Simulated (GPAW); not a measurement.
Consider C vacancy in C (monolayer).

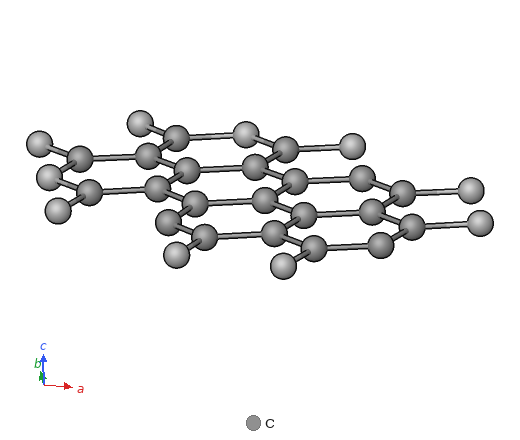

The structure (carbon grey). Some periodic images of atoms are drawn too.

```cif
data_structure
_symmetry_space_group_name_H-M 'P 1'
_symmetry_Int_Tables_number 1
_cell_length_a 7.3800
_cell_length_b 7.3800
_cell_length_c 10.4000
_cell_angle_alpha 90.000
_cell_angle_beta 90.000
_cell_angle_gamma 120.000
_cell_volume 490.54
loop_
_atom_site_label
_atom_site_type_symbol
_atom_site_fract_x
_atom_site_fract_y
_atom_site_fract_z
_atom_site_occupancy
C1 C 0.00139 0.33229 0.49961 1
C2 C 0.32899 0.99841 0.49891 1
C3 C 0.00163 0.67019 0.49984 1
C4 C 0.32895 0.33165 0.49986 1
C5 C 0.66800 0.99878 0.49962 1
C6 C 0.33341 0.66713 0.50033 1
C7 C 0.66594 0.33352 0.49966 1
C8 C 0.66825 0.67039 0.50083 1
C9 C 0.22732 0.11419 0.49841 1
C10 C 0.22274 0.44663 0.49984 1
C11 C 0.55512 0.11210 0.49947 1
C12 C 0.22296 0.77717 0.49974 1
C13 C 0.55517 0.44414 0.50004 1
C14 C 0.88522 0.11529 0.49782 1
C15 C 0.55395 0.77738 0.50040 1
C16 C 0.88749 0.44428 0.49974 1
C17 C 0.88557 0.77117 0.50200 1
```

Absorber: atom 13, with 1 C at 1.42 Å and 2 C at 1.45 Å (distorted trigonal planar). Method: GPAW, PBE, excited-electron core hole (neutral cell), 17-atom cell with 7.4 Å between holes, 5×5×1 k points, dipole transitions, Gaussian full width 0.9 eV up to 4 eV, rising linearly to 3.5 eV at 25 eV.

Where do the maxima of the C K edge fall?

Main maxima up to 21 eV above the zero (height): 1.0 eV (1.55), 3.2 eV (0.30), 8.4 eV (2.24), 12.2 eV (1.03) and 17.1 eV (1.23). A K edge sees empty p states; at this planar three-fold site the curve for the electric vector normal to the plane peaks at 1.0 eV, where it is mainly π* that absorbs: that direction carries over 70 % of the weight there. The total-energy difference is 283.37 eV. The functional leaves an error of a few eV in such absolute values.

The C K spectrum (energy from the lowest empty level; intensity scaled to a mean of 1 over the first 20 eV):

```
E (eV)  isotropic  ε ∥ x  ε ∥ y  ε ∥ z
  -2.0       0.00   0.00   0.00   0.00
  -0.5       0.05   0.05   0.09   0.01
   1.0       1.55   0.28   0.53   3.84
   2.5       0.25   0.00   0.00   0.74
   4.0       0.19   0.01   0.01   0.56
   5.5       0.38   0.11   0.16   0.86
   7.0       1.77   1.67   2.50   1.12
   8.5       2.23   3.44   2.40   0.85
  10.0       1.23   1.77   1.34   0.59
  11.5       0.98   1.10   1.47   0.36
  13.0       0.93   1.14   1.29   0.35
  14.5       0.74   0.96   0.93   0.33
  16.0       1.04   1.32   1.37   0.43
  17.5       1.20   1.45   1.57   0.57
  19.0       0.93   1.09   1.16   0.55
  20.5       0.83   0.99   1.00   0.51
```

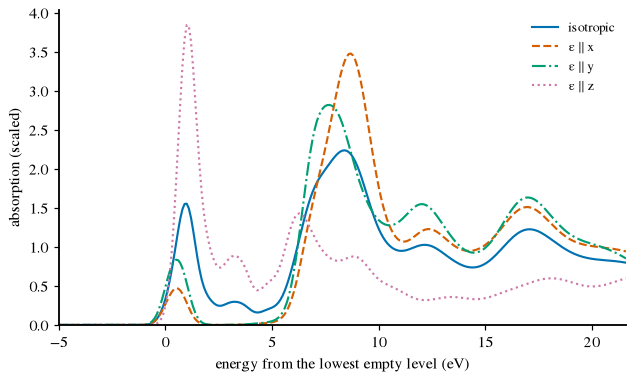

The C K edge.

The hole lies in one spin channel, while the script sums the empty states of both and takes the lower zero; where the two channels are split, this blurs and shifts the curve. The cell shows no gap over 0.35 eV; the host's own band filling, the defect's levels or the functional may be the cause. Some eV above the zero the states pass the vacuum level, and features normal to the sheet may then be states of the box. In so small a cell the defects form an ordered array, and no site is far from one.

Run times and hardware (GPAW, PBE, spin-polarised, C, 17 atoms, k-mesh 4×4×1, cutoff 400 eV), all on 4 MPI ranks of Arm Neoverse V2, shared host:

| run | spectrum's k-mesh | empty bands | core hole | wall time |
| --- | --- | --- | --- | --- |
| SCF | – | – | – | 73 s |
| core-level spectrum | 5×5×1 | 139 | XCH | 7.3 min |

[Banner, clock and machine lines of the logs are left out without a mark of their own.]

[Logs are printed without paths, hosts, clocks, repeated set-up lines and the standing remarks that a program may print on its own settings, such as how far it seeks lower states.]

[Hosts, paths, dates, database ids (printed as entryN), source tags and the programs' standing remarks are cut or masked in the printed files.]

[Lists of maxima count a maximum above −3 eV only where it reaches 4 % of the highest in the window and stands out from its surroundings by 2 % of it (1.5 % where it reaches 55 %); shoulders and weaker maxima are passed over, and of the rest the first, up to two pre-edge ones and the few strongest are named.]
